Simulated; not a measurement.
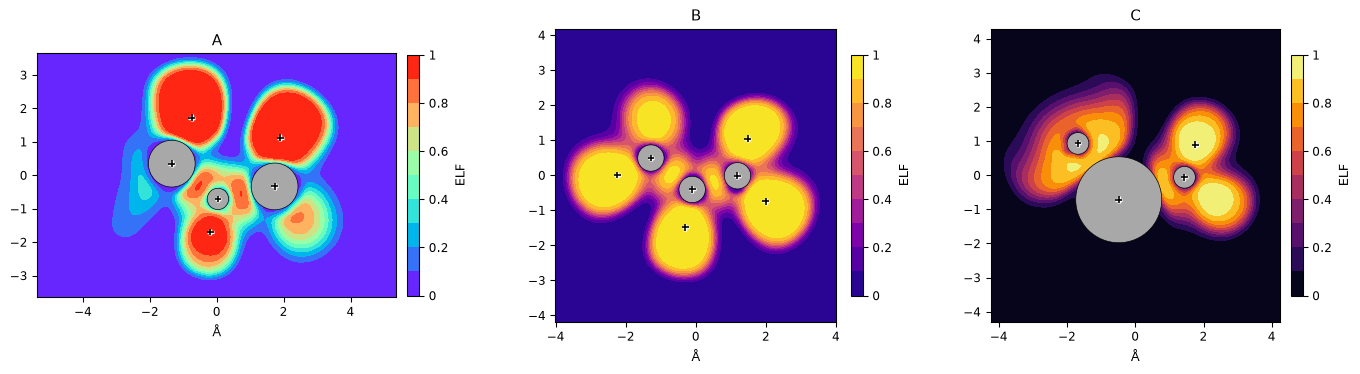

The ELF of 3 systems, each on a plane through atoms (crosses mark nuclei in the plane; grey discs cover the cores).

All numbers below come from isolated molecule in a Gaussian basis; Kohn-Sham density functional theory, functional PBE0.

System 1: H8N2Si2, the plane of atoms Si3, N2 and H9. Geometry: PBE0-D4/def2-SVP.

| atom | x (Å) | y (Å) | z (Å) |
| --- | --- | --- | --- |
| N | -1.0144 | 3.1768 | -1.0303 |
| N | -0.3077 | 0.8905 | 0.4717 |
| Si | -0.8809 | 1.4581 | -1.0680 |
| Si | 0.9255 | -0.2766 | 0.8466 |
| H | -1.7364 | 3.6421 | -1.5669 |
| H | -0.2024 | 3.7697 | -0.9034 |
| H | 0.0826 | 0.8703 | -2.0530 |
| H | -2.2610 | 0.9987 | -1.4222 |
| H | -0.8146 | 1.2683 | 1.2699 |
| H | 1.8165 | 0.2327 | 1.9370 |
| H | 1.7315 | -0.5085 | -0.3875 |
| H | 0.3808 | -1.5934 | 1.3109 |

System 2: C3H5AlCl2, the plane of atoms H7, C1 and H8. Geometry: PBE0-D4/def2-SVP.

```csv
atom,x (Å),y (Å),z (Å)
C,-2.6005,0.5299,0.9904
C,-1.7325,1.1046,0.1264
C,-0.8910,0.3727,-0.8613
Al,-0.0270,-0.3417,0.7316
Cl,1.3947,0.7647,1.8140
Cl,-0.4375,-2.3057,1.3660
H,-3.0880,1.1186,1.7703
H,-2.8831,-0.5260,0.9138
H,-1.5041,2.1684,0.2738
H,-1.4264,-0.4222,-1.4005
H,-0.3362,1.0228,-1.5454
```

System 3: FH6HfN3, the plane of atoms N3, Hf2 and N4. Geometry: PBE0-D4/def2-SVP; core potentials replace the inner electrons of Hf.

```xyz
11

F     1.3186    2.0182    0.2586
Hf    0.1853    0.4700   -0.0068
N    -1.7604    0.9987   -0.2987
N     0.2292   -0.7832    1.5988
N     0.7601   -0.6177   -1.6307
H    -2.5729    0.5857    0.1521
H    -2.0768    1.7889   -0.8577
H     0.3431   -1.7932    1.5744
H     0.2309   -0.4885    2.5736
H     1.7239   -0.8138   -1.8947
H     0.1530   -0.9795   -2.3617
```

**Which map belongs to which system?**

Panel A is system 1, H8N2Si2: the plane holds N, Si and H. Si–N (1.74 Å): the ELF peaks at about 0.90 between the atoms (a shared but strongly polarised pair). Panel B is system 2, C3H5AlCl2: the plane holds C and H. C–C (1.35 Å): the ELF peaks at about 0.95 between the atoms; localised, covalent bonding. Panel C is system 3, FH6HfN3: the plane holds Hf, N and H. Hf–N (2.04 Å): the ELF peaks at about 0.90 in the valence shell of N, 0.6 Å from its nucleus, and is about 0.25 at the midpoint.

Run times: 3 timed runs behind this (inputs of 11 to 12 atoms) took 7.5 to 12 s of wall time each, on 2 threads of Arm Neoverse V1. Launch command: `dft run input.yaml --threads 2 --pin off --max-ram 5220MiB --events-out events.jsonl --progress --plain --runs-dir runs`. The hosts were shared with other jobs. The program was a development build.
